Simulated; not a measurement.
**Frequency calculation, with input and output: InF**

System: InF, SMILES [F][In].
Method: SVWN5/def2-TZVP, RKS, core potentials def2-TZVP.

The geometry was optimised with SVWN5/def2-TZVP. Figures and captions count atoms from 1; the log counts them from 0 in places.

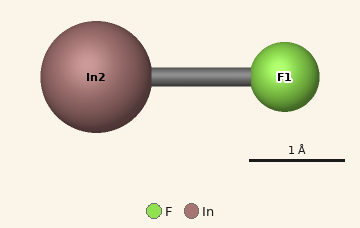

*The structure (ball-and-stick view, seen on its broad side; atoms are numbered from 1 in the order of the input). Sticks mark near contacts.*

Bond lengths as drawn: F–In 1.98 Å.

### The input
```yaml
crystal:
  periodic: [false, false, false]
  atoms:
    - {symbol: F, position_ang: [-0.000000, -0.000000, 0.021921]}
    - {symbol: In, position_ang: [0.000000, 0.000000, 2.003569]}
basis:
  gaussian: {orbitals: def2-TZVP}
hamiltonian: {xc: {name: SVWN5}}
phonons: {temperatures: {t_min: 298.15, t_max: 298.15, t_step: 1}}
```

Launched with:
```bash
dft run job.yaml --threads 1 --pin off --max-ram 3480MiB --events-out events.jsonl --progress --plain --runs-dir runs
```

### Log
```
Functional definition: SVWN5
  name "SVWN5"
  exchange = slater_x
  correlation = vwn5_c
544 factors; their error is unknown
mean field evaluation 1: about -7864.4430 eV, gradient 4.8e1 eV
mean field evaluation 2: about -7682.7686 eV, gradient 2.5e2 eV
mean field evaluation 4: about -7867.9204 eV, gradient 8.9e0 eV
mean field evaluation 8: about -7868.0672 eV, gradient 1.2e-1 eV
mean field evaluation 16: about -7868.0648 eV, gradient 1.8e-5 eV
mean field -7868.06484573 eV, -289.1460499148 hartree, gradient 1.8e-5 eV, S^2 0.000000; 0 other end points of the search recorded, 0 dependent functions left out
the calculation of the forces begins
reference -7868.06488076 eV, -289.1460512021 hartree; 15, 15 occupied and 66, 66 virtual orbitals, 544 factors
these checks for a lower state are left out or cut short: stability, starts, cluster_reference, orbital_swaps, neighbouring_geometries, increment
544 factors; their error is unknown
mean field -7868.06484574 eV, -289.1460499149 hartree, gradient 4.6e-7 eV, S^2 0.000000; 0 other end points of the search recorded, 0 dependent functions left out
the calculation of the forces begins
reference -7868.06488076 eV, -289.1460512021 hartree; 15, 15 occupied and 66, 66 virtual orbitals, 544 factors
these checks for a lower state are left out or cut short: stability, starts, cluster_reference, orbital_swaps, neighbouring_geometries, increment
544 factors; their error is unknown
mean field evaluation 32: about -7868.0648 eV, gradient 4.6e-7 eV
mean field -7868.06484574 eV, -289.1460499149 hartree, gradient 4.6e-7 eV, S^2 0.000000; 0 other end points of the search recorded, 0 dependent functions left out
the calculation of the forces begins
reference -7868.06488076 eV, -289.1460512021 hartree; 15, 15 occupied and 66, 66 virtual orbitals, 544 factors
these checks for a lower state are left out or cut short: stability, starts, cluster_reference, orbital_swaps, neighbouring_geometries, increment
544 factors; their error is unknown
mean field -7868.06484574 eV, -289.1460499149 hartree, gradient 4.6e-7 eV, S^2 0.000000; 0 other end points of the search recorded, 0 dependent functions left out
the calculation of the forces begins
reference -7868.06488076 eV, -289.1460512021 hartree; 15, 15 occupied and 66, 66 virtual orbitals, 544 factors
these checks for a lower state are left out or cut short: stability, starts, cluster_reference, orbital_swaps, neighbouring_geometries, increment
544 factors; their error is unknown
mean field -7868.06484574 eV, -289.1460499149 hartree, gradient 4.6e-7 eV, S^2 0.000000; 0 other end points of the search recorded, 0 dependent functions left out
the calculation of the forces begins
reference -7868.06488076 eV, -289.1460512021 hartree; 15, 15 occupied and 66, 66 virtual orbitals, 544 factors
these checks for a lower state are left out or cut short: stability, starts, cluster_reference, orbital_swaps, neighbouring_geometries, increment
544 factors; their error is unknown
mean field -7868.06479001 eV, -289.1460478672 hartree, gradient 6.1e-7 eV, S^2 0.000000; 0 other end points of the search recorded, 0 dependent functions left out
the calculation of the forces begins
reference -7868.06482501 eV, -289.1460491531 hartree; 15, 15 occupied and 66, 66 virtual orbitals, 544 factors
these checks for a lower state are left out or cut short: stability, starts, cluster_reference, orbital_swaps, neighbouring_geometries, increment
544 factors; their error is unknown
mean field -7868.06479280 eV, -289.1460479696 hartree, gradient 6.1e-7 eV, S^2 0.000000; 0 other end points of the search recorded, 0 dependent functions left out
the calculation of the forces begins
reference -7868.06482786 eV, -289.1460492581 hartree; 15, 15 occupied and 66, 66 virtual orbitals, 544 factors
these checks for a lower state are left out or cut short: stability, starts, cluster_reference, orbital_swaps, neighbouring_geometries, increment
544 factors; their error is unknown
mean field evaluation 64: about -7868.0648 eV, gradient 6.8e-2 eV
mean field -7868.06484574 eV, -289.1460499149 hartree, gradient 4.6e-7 eV, S^2 0.000000; 0 other end points of the search recorded, 0 dependent functions left out
the calculation of the forces begins
reference -7868.06488076 eV, -289.1460512021 hartree; 15, 15 occupied and 66, 66 virtual orbitals, 544 factors
these checks for a lower state are left out or cut short: stability, starts, cluster_reference, orbital_swaps, neighbouring_geometries, increment
544 factors; their error is unknown
mean field -7868.06484574 eV, -289.1460499149 hartree, gradient 4.6e-7 eV, S^2 0.000000; 0 other end points of the search recorded, 0 dependent functions left out
the calculation of the forces begins
reference -7868.06488076 eV, -289.1460512021 hartree; 15, 15 occupied and 66, 66 virtual orbitals, 544 factors
these checks for a lower state are left out or cut short: stability, starts, cluster_reference, orbital_swaps, neighbouring_geometries, increment
544 factors; their error is unknown
mean field -7868.06484574 eV, -289.1460499149 hartree, gradient 4.6e-7 eV, S^2 0.000000; 0 other end points of the search recorded, 0 dependent functions left out
the calculation of the forces begins
reference -7868.06488076 eV, -289.1460512021 hartree; 15, 15 occupied and 66, 66 virtual orbitals, 544 factors
these checks for a lower state are left out or cut short: stability, starts, cluster_reference, orbital_swaps, neighbouring_geometries, increment
544 factors; their error is unknown
mean field -7868.06484574 eV, -289.1460499149 hartree, gradient 4.6e-7 eV, S^2 0.000000; 0 other end points of the search recorded, 0 dependent functions left out
the calculation of the forces begins
reference -7868.06488076 eV, -289.1460512021 hartree; 15, 15 occupied and 66, 66 virtual orbitals, 544 factors
these checks for a lower state are left out or cut short: stability, starts, cluster_reference, orbital_swaps, neighbouring_geometries, increment
544 factors; their error is unknown
mean field evaluation 96: about -7868.0648 eV, gradient 6.2e-7 eV
mean field -7868.06479280 eV, -289.1460479696 hartree, gradient 6.1e-7 eV, S^2 0.000000; 0 other end points of the search recorded, 0 dependent functions left out
the calculation of the forces begins
reference -7868.06482786 eV, -289.1460492581 hartree; 15, 15 occupied and 66, 66 virtual orbitals, 544 factors
these checks for a lower state are left out or cut short: stability, starts, cluster_reference, orbital_swaps, neighbouring_geometries, increment
544 factors; their error is unknown
mean field -7868.06479001 eV, -289.1460478672 hartree, gradient 6.1e-7 eV, S^2 0.000000; 0 other end points of the search recorded, 0 dependent functions left out
the calculation of the forces begins
reference -7868.06482501 eV, -289.1460491531 hartree; 15, 15 occupied and 66, 66 virtual orbitals, 544 factors
Total energy: -7868.06488076 eV, -289.1460512021 hartree
Atom 0 at     0.000000     0.000000     0.021921 Å, force     0.000000     0.000000    -0.000477 eV/Å
Atom 1 at     0.000000     0.000000     2.003569 Å, force    -0.000000    -0.000000     0.000477 eV/Å
Dipole moment:     0.000000     0.000000     0.630122 e Å
Vibrations: 538.37 cm⁻¹, zero-point energy 0.033374 eV
```

### Summary

| quantity | value |
| --- | --- |
| outcome | converged |
| total energy | −289.146051 hartree |
| basis functions | 81 |
| largest force | 0.000 eV/Å |
| zero-point energy | 0.001226 hartree |
| dipole moment | 3.03 D |
| wavenumbers, lowest and highest | 538 cm⁻¹ |
| hardware | 1 thread of Arm Neoverse V1, 24 GiB of memory available, shared host |
| wall time | 8.4 s |
| peak memory | 0.11 GiB |
